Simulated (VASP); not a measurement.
Workfunction calculation of Cu (part 1 of 2)

Cu (slab, 9 atoms in the cell), computed with Kohn-Sham DFT of a periodic cell, PBE, VASP PAW PBE potentials, recommended, no spin polarisation (VASP 6.6.1).

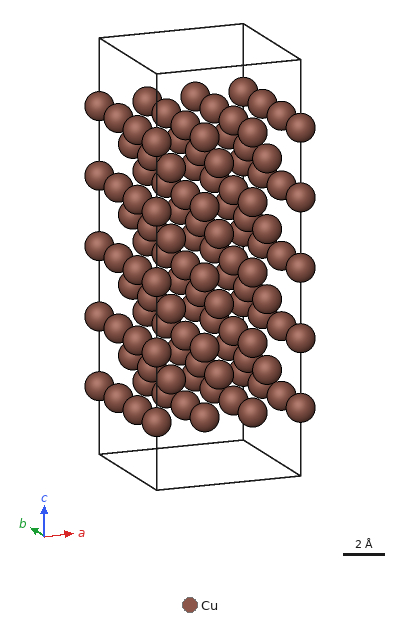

Figure 1. The structure as given in the input (spheres-only view of the 3 × 3 repeat of the cell, with the vacuum cut short, seen slightly off an axis).

Key numbers

| quantity | value |
| --- | --- |
| outcome | converged |
| electrons treated | 99 |
| free energy | −32.2277 eV |
| Fermi energy of the self-consistent step | 2.164 eV |
| gap on the k-point mesh | none (metallic) |
| largest force (length of the vector) | 0.003 eV/Å |
| hardware | 8 threads of Intel Xeon (Emerald Rapids), 450 GiB of memory available, shared host |
| wall time | 37 s (CPU time 4 min) |
| peak memory | 0.15 GiB |

INCAR
```
SYSTEM = Cu
ALGO = Normal
EDIFF = 1E-7
ENCUT = 520
GGA = PE
ISIF = 2
ISMEAR = 1
LASPH = .TRUE.
LCHARG = .TRUE.
LELF = .TRUE.
LREAL = .FALSE.
LVACPOTAV = .TRUE.
LVHAR = .TRUE.
LWAVE = .FALSE.
NELM = 60
PREC = Accurate
SIGMA = 0.2
```

KPOINTS
```
k-points
0
G
  6 6 1
  0 0 0
```

POSCAR
```
Cu                                      
1.0
    2.5703331496      0.0000000000      0.0000000000
    0.0000000000      2.5703331496      0.0000000000
    0.0000000000      0.0000000000     29.5400000000
  Cu            
     9
Direct
     0.0000000000000000    0.0000000000000000    0.2564422850957063
     0.5000000000000000    0.5000000000000000    0.3160481503746002
     0.0000000000000000    0.0000000000000000    0.3775633526364150
     0.5000000000000000    0.5000000000000000    0.4390216435220180
     0.0000000000000000    0.0000000000000000    0.5000000000000000
     0.5000000000000000    0.5000000000000000    0.5609783564779819
     0.0000000000000000    0.0000000000000000    0.6224366473635851
     0.5000000000000000    0.5000000000000000    0.6839518496253998
     0.0000000000000000    0.0000000000000000    0.7435577149042936
```

Launched with:
```bash
cat potpaw_PBE.64/Cu/POTCAR > POTCAR
mpirun -np 8 vasp_std > vasp.out
```

OSZICAR
```
N       E                     dE             d eps       ncg     rms          rms(c)
DAV:   1     0.941947652281E+03    0.94195E+03   -0.42832E+04  1280   0.229E+03
DAV:   2     0.988724048838E+02   -0.84308E+03   -0.81008E+03  1280   0.457E+02
DAV:   3    -0.334934914673E+02   -0.13237E+03   -0.12099E+03  1360   0.222E+02
DAV:   4    -0.396761867891E+02   -0.61827E+01   -0.61230E+01  1424   0.672E+01
DAV:   5    -0.397994535361E+02   -0.12327E+00   -0.12322E+00  1464   0.854E+00    0.222E+01
DAV:   6    -0.354639764512E+02    0.43355E+01   -0.76529E+01  1440   0.118E+02    0.117E+01
DAV:   7    -0.323259009700E+02    0.31381E+01   -0.14651E+01  1512   0.671E+01    0.384E+00
DAV:   8    -0.322797159149E+02    0.46185E-01   -0.47501E+00  1664   0.479E+01    0.157E+00
DAV:   9    -0.322816506037E+02   -0.19347E-02   -0.64556E-01  1864   0.170E+01    0.176E+00
DAV:  10    -0.322613790571E+02    0.20272E-01   -0.31521E-01  1512   0.154E+01    0.133E+00
DAV:  11    -0.322307569841E+02    0.30622E-01   -0.82495E-02  1832   0.773E+00    0.528E-01
DAV:  12    -0.322298852890E+02    0.87170E-03   -0.73288E-02  1504   0.336E+00    0.347E-01
DAV:  13    -0.322293077098E+02    0.57758E-03   -0.82551E-03  1536   0.208E+00    0.255E-01
DAV:  14    -0.322280861616E+02    0.12215E-02   -0.23097E-03  1480   0.869E-01    0.135E-01
DAV:  15    -0.322276300321E+02    0.45613E-03   -0.20915E-03  1464   0.873E-01    0.509E-02
DAV:  16    -0.322276738499E+02   -0.43818E-04   -0.10444E-03  1520   0.567E-01    0.683E-02
DAV:  17    -0.322276041943E+02    0.69656E-04   -0.24006E-04  1424   0.293E-01    0.437E-02
DAV:  18    -0.322276509391E+02   -0.46745E-04   -0.60656E-04  1408   0.329E-01    0.518E-02
DAV:  19    -0.322276362715E+02    0.14668E-04   -0.18566E-04  1416   0.220E-01    0.499E-03
DAV:  20    -0.322276499531E+02   -0.13682E-04   -0.21768E-05  1456   0.463E-02    0.583E-03
DAV:  21    -0.322276845020E+02   -0.34549E-04   -0.12629E-05  1384   0.513E-02    0.646E-03
DAV:  22    -0.322276936994E+02   -0.91974E-05   -0.36751E-06  1456   0.325E-02    0.105E-03
DAV:  23    -0.322277115346E+02   -0.17835E-04   -0.10539E-06  1336   0.115E-02    0.177E-03
DAV:  24    -0.322277220609E+02   -0.10526E-04   -0.44136E-07  1168   0.126E-02    0.662E-04
DAV:  25    -0.322277262788E+02   -0.42179E-05   -0.14359E-07   856   0.436E-03    0.521E-04
DAV:  26    -0.322277281434E+02   -0.18646E-05   -0.88014E-08   856   0.374E-03    0.308E-04
DAV:  27    -0.322277284118E+02   -0.26838E-06   -0.15702E-08   816   0.163E-03    0.616E-05
DAV:  28    -0.322277284963E+02   -0.84501E-07   -0.51126E-09   824   0.622E-04
   1 F= -.32227728E+02 E0= -.32225634E+02  d E =-.628440E-02
```

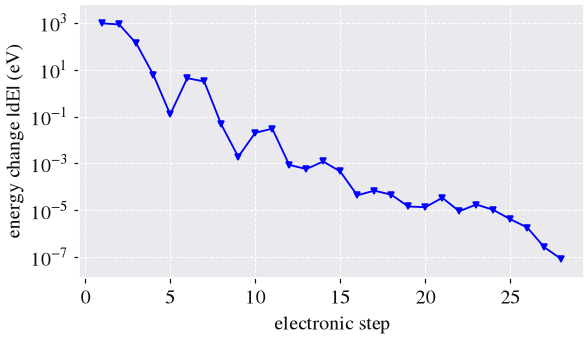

Figure 2. Convergence of the self-consistent field: energy change |dE| against the electronic step. It takes 28 electronic steps. The density is held fixed in the first few steps, and dE rises again when its update begins.

Parts of OUTCAR
```
SYSTEM = Cu
   EDIFF = 1E-7
   ENCUT = 520
   GGA = PE
   ISIF = 2
   ISMEAR = 1
   LASPH = .TRUE.
   LREAL = .FALSE.
   NELM = 60
   PREC = Accurate

 ion  position               nearest neighbor table
   1  0.000  0.000  0.256-   2 2.53   2 2.53   2 2.53   2 2.53
   2  0.500  0.500  0.316-   1 2.53   1 2.53   1 2.53   1 2.53   3 2.57   3 2.57   3 2.57   3 2.57

   3  0.000  0.000  0.378-   4 2.57   4 2.57   4 2.57   4 2.57   2 2.57   2 2.57   2 2.57   2 2.57

   4  0.500  0.500  0.439-   5 2.56   5 2.56   5 2.56   5 2.56   3 2.57   3 2.57   3 2.57   3 2.57

   5  0.000  0.000  0.500-   4 2.56   6 2.56   4 2.56   6 2.56   4 2.56   6 2.56   4 2.56   6 2.56

   6  0.500  0.500  0.561-   5 2.56   5 2.56   5 2.56   5 2.56   7 2.57   7 2.57   7 2.57   7 2.57

   7  0.000  0.000  0.622-   6 2.57   6 2.57   6 2.57   6 2.57   8 2.57   8 2.57   8 2.57   8 2.57

   8  0.500  0.500  0.684-   9 2.53   9 2.53   9 2.53   9 2.53   7 2.57   7 2.57   7 2.57   7 2.57

   9  0.000  0.000  0.744-   8 2.53   8 2.53   8 2.53   8 2.53

  LATTYP: Found a simple tetragonal cell.
 ALAT       =     2.5703331496
 C/A-ratio  =    11.4926736266

  Lattice vectors:

 A1 = (   2.5703331496,   0.0000000000,   0.0000000000)
 A2 = (   0.0000000000,   2.5703331496,   0.0000000000)
 A3 = (   0.0000000000,   0.0000000000,  29.5400000000)

Analysis of symmetry for initial positions (statically):
=====================================================================
 Subroutine PRICEL returns:
 Original cell was already a primitive cell.

 Routine SETGRP: Setting up the symmetry group for a
 simple tetragonal supercell.

 Subroutine GETGRP returns: Found 16 space group operations
 (whereof 16 operations were pure point group operations)
 out of a pool of 16 trial point group operations.

The static configuration has the point symmetry D_4h.

Analysis of symmetry for dynamics (positions and initial velocities):
=====================================================================
 Subroutine PRICEL returns:
 Original cell was already a primitive cell.

 Routine SETGRP: Setting up the symmetry group for a
 simple tetragonal supercell.

 Subroutine GETGRP returns: Found 16 space group operations
 (whereof 16 operations were pure point group operations)
 out of a pool of 16 trial point group operations.

The dynamic configuration has the point symmetry D_4h.

 Subroutine INISYM returns: Found 16 space group operations
 (whereof 16 operations are pure point group operations),
 and found     1 'primitive' translations

----------------------------------------------------------------------------------------

                                     Primitive cell

  volume of cell :     195.1593

  direct lattice vectors                    reciprocal lattice vectors
     2.570333150  0.000000000  0.000000000     0.389054625  0.000000000  0.000000000
     0.000000000  2.570333150  0.000000000     0.000000000  0.389054625  0.000000000
     0.000000000  0.000000000 29.540000000     0.000000000  0.000000000  0.033852404

  length of vectors
     2.570333150  2.570333150 29.540000000     0.389054625  0.389054625  0.033852404

  position of ions in fractional coordinates (direct lattice)
     0.000000000  0.000000000  0.256442285
     0.500000000  0.500000000  0.316048150
     0.000000000  0.000000000  0.377563353
     0.500000000  0.500000000  0.439021644
     0.000000000  0.000000000  0.500000000
     0.500000000  0.500000000  0.560978356
     0.000000000  0.000000000  0.622436647
     0.500000000  0.500000000  0.683951850
     0.000000000  0.000000000  0.743557715

  ion indices of the primitive-cell ions
   primitive index   ion index
                 1           1
                 2           2
                 3           3
                 4           4
                 5           5
                 6           6
                 7           7
                 8           8
                 9           9

----------------------------------------------------------------------------------------

 KPOINTS: k-points

Automatic generation of k-mesh.
 Grid dimensions read from file:
 generate k-points for:    6    6    1

 Generating k-lattice:

  Cartesian coordinates                     Fractional coordinates (reciprocal lattice)
     0.064842438  0.000000000  0.000000000     0.166666667  0.000000000  0.000000000
     0.000000000  0.064842438  0.000000000     0.000000000  0.166666667  0.000000000
     0.000000000  0.000000000  0.033852404     0.000000000  0.000000000  1.000000000

  Length of vectors
     0.064842438  0.064842438  0.033852404

  Shift w.r.t. Gamma in fractional coordinates (k-lattice)
     0.000000000  0.000000000  0.000000000

 Subroutine IBZKPT returns following result:
 ===========================================

 Found     10 irreducible k-points:

 Following reciprocal coordinates:
            Coordinates               Weight
  0.000000  0.000000  0.000000      1.000000
  0.166667  0.000000  0.000000      4.000000
  0.333333  0.000000  0.000000      4.000000
  0.500000  0.000000  0.000000      2.000000
  0.166667  0.166667  0.000000      4.000000
  0.333333  0.166667  0.000000      8.000000
  0.500000  0.166667  0.000000      4.000000
  0.333333  0.333333  0.000000      4.000000
  0.500000  0.333333  0.000000      4.000000
  0.500000  0.500000  0.000000      1.000000
   k-points           NKPTS =     10   k-points in BZ     NKDIM =     10   number of bands    NBANDS=     64
   number of dos      NEDOS =    301   number of ions     NIONS =      9
   total plane-waves  NPLWV =  89600
   dimension x,y,z NGX =    20 NGY =   20 NGZ =  224
   dimension x,y,z NGXF=    40 NGYF=   40 NGZF=  448
   ions per type =               9
   NGX,Y,Z   is equivalent  to a cutoff of  12.94, 12.94, 12.61 a.u.
   NGXF,Y,Z  is equivalent  to a cutoff of  25.87, 25.87, 25.21 a.u.
 SYSTEM =  Cu
   PREC   = accura    normal or accurate (medium, high low for compatibility)
   ISTART =      0    job   : 0-new  1-cont  2-samecut
   ICHARG =      2    charge: 1-file 2-atom 10-const
   ISPIN  =      1    spin polarized calculation?
   LNONCOLLINEAR =      F non collinear calculations
   LSORBIT =      F    spin-orbit coupling
   LASPH  =      T    aspherical Exc in radial PAW
   ENCUT  =  520.0 eV  38.22 Ry    6.18 a.u.   4.78  4.78 54.92*2*pi/ulx,y,z
   NELM   =     60;   NELMIN=  2; NELMDL= -5     # of ELM steps
   EDIFF  = 0.1E-06   stopping-criterion for ELM
   LREAL  =      F    real-space projection
   EDIFFG = 0.1E-05   stopping-criterion for IOM
   NSW    =      0    number of steps for IOM
   IBRION =     -1    ionic relax: 0-MD 1-quasi-New 2-CG
   NFREE  =      0    steps in history (QN), initial steepest desc. (CG)
   ISIF   =      2    stress and relaxation
   ISYM   =      2    0-nonsym 1-usesym 2-fastsym
   POTIM  = 0.5000    time-step for ionic-motion
   TEBEG  =    0.0;   TEEND  =   0.0 temperature during run
   PSTRESS=    0.0 pullay stress
   NELECT =      99.0000    total number of electrons
   NUPDOWN=      -1.0000    fix difference up-down
   EMIN   =  10.00;   EMAX   =-10.00  energy-range for DOS
   EFERMI =   0.00;   METHOD = LEGACY
   ISMEAR =     1;   SIGMA  =   0.20  broadening in eV -4-tet -1-fermi 0-gaus
   EFERMI_NEDOS =   21; number of points for ismear=-14 and -15
   IALGO  =     38    algorithm
   IMIX   =      4    mixing-type and parameters
     AMIX     =   0.40;   BMIX     =  1.00
     AMIX_MAG =   1.60;   BMIX_MAG =  1.00
  volume/ion in A,a.u.               =      21.68       146.33
  Fermi-wavevector in a.u.,A,eV,Ry     =   1.305640  2.467302 23.193795  1.704696
  Thomas-Fermi vector in A             =   2.436496
   LORBIT       =      0    0 simple, 1 ext, 2 COOP (PROOUT), +10 PAW based schemes
   GGA     = PE    functional components
   LHFCALC =     F    Hartree Fock is set to
   AEXX    =    0.0000 exact exchange contribution
   IVDW    =     0    specifies the selected vdW correction
   LEPSILON=     F    determine dielectric tensor
   LRPA    =     F    only Hartree local field effects (RPA)
 non-spin polarized calculation
 Methfessel and Paxton  Order N= 1 SIGMA  =   0.20
  energy-cutoff  :      520.00
  volume of cell :      195.16
 maximum number of plane-waves:      5286
 NGX is ok and might be reduce to    20
   NGX =  9   NGY =  9   NGZ =109

 number of electron      98.9999857 magnetization

 Free energy of the ion-electron system (eV)
  ---------------------------------------------------
  ext. energy  EPLUGINS =         0.00000000
  ---------------------------------------------------
  free energy    TOTEN  =       -32.22772850 eV

  energy without entropy =      -32.22144409  energy(sigma->0) =      -32.22563369

 E-fermi :   2.1636     XC(G=0):  -7.6055     alpha+bet : -7.3114

 val. band max:        2.0751446390   @ k =   0.5000   0.1667   0.0000
 cond. band min:       2.2329459239   @ k =   0.5000   0.1667   0.0000
 fundamental gap:      0.1578012849
 Fermi energy:         2.1635768806

 k-point     1 :       0.0000    0.0000    0.0000
  band No.  band energies     occupation
      1      -7.0216      2.00000
      2      -6.6368      2.00000
      3      -6.0084      2.00000
      4      -5.1401      2.00000
      5      -4.1441      2.00000
      6      -3.2522      2.00000
      7      -2.7708      2.00000
      8      -2.6379      2.00000
      9      -2.6259      2.00000
     10      -2.2170      2.00000
     11      -2.1262      2.00000
     12      -1.9643      2.00000
     13      -1.7342      2.00000
     14      -1.4793      2.00000
     15      -1.2340      2.00000
     16      -1.0245      2.00000
     17      -0.9148      2.00000
     18      -0.8662      2.00000
     19      -0.8565      2.00000
     20      -0.8565      2.00000
     21      -0.7655      2.00000
     22      -0.7655      2.00000
     23      -0.6072      2.00000
     24      -0.6072      2.00000
     25      -0.4578      2.00000
     26      -0.3735      2.00000
     27      -0.3735      2.00000
     28      -0.3702      2.00000
     29      -0.2618      2.00000
     30      -0.1857      2.00000
     31      -0.1183      2.00000
     32      -0.1183      2.00000
     33      -0.0749      2.00000
     34      -0.0592      2.00000
     35      -0.0566      2.00000
     36      -0.0434      2.00000
     37       0.0288      2.00000
     38       0.1311      2.00000
     39       0.1627      2.00000
     40       0.1627      2.00000
     41       0.2424      2.00000
     42       0.3473      2.00000
     43       0.4087      2.00000
     44       0.4087      2.00000
     45       0.4412      2.00000
     46       0.4850      2.00000
     47       0.5583      2.00000
```
